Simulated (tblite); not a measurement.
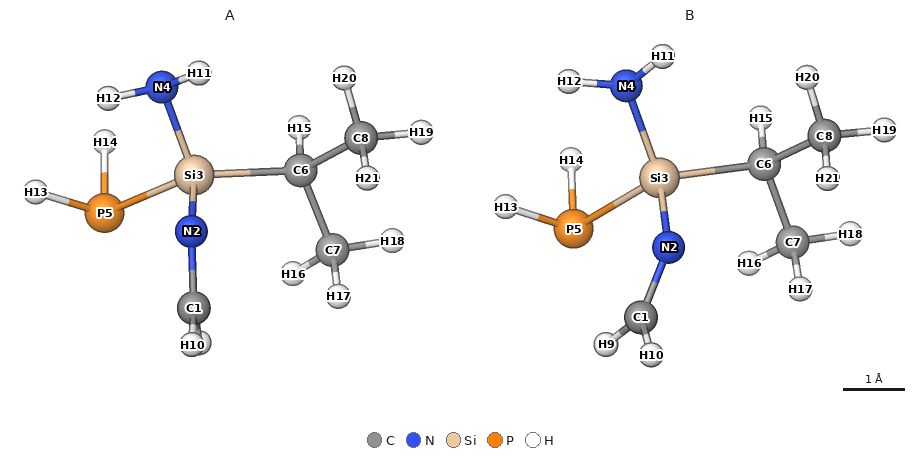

Two geometries of C4H13N2PSi, drawn at one scale. One is the start of a relaxation, the other its converged end. A ball-and-stick model, seen face on.

These are results of GFN2-xTB geometry optimisation, gas phase (tblite 0.8.0), not measurements. 

Question: Which one is relaxed?

Answer: Structure B is the relaxed one. The energy falls by 15.5 kcal/mol in 107 geometry steps. The atom that moves furthest after the best rigid fit is H9 (0.90 Å). By element the largest moves are H 0.90 Å, N 0.39 Å, P 0.30 Å, C 0.27 Å, Si 0.14 Å. Some distances before and after: Si3–P5 2.172 → 2.265 Å, Si3–N4 1.672 → 1.731 Å, P5–H14 1.419 → 1.379 Å, P5–H13 1.413 → 1.382 Å. Among the angles between lasting bonds that change: N2–Si3–N4 99.0° → 110.5°, Si3–N4–H12 106.7° → 118.3°, Si3–N4–H11 106.8° → 117.3°. Among other motions, groups turn about N2–Si3 by about 35°. Cost: 1 s on 1 thread of Arm Neoverse V1, with other jobs on the host.
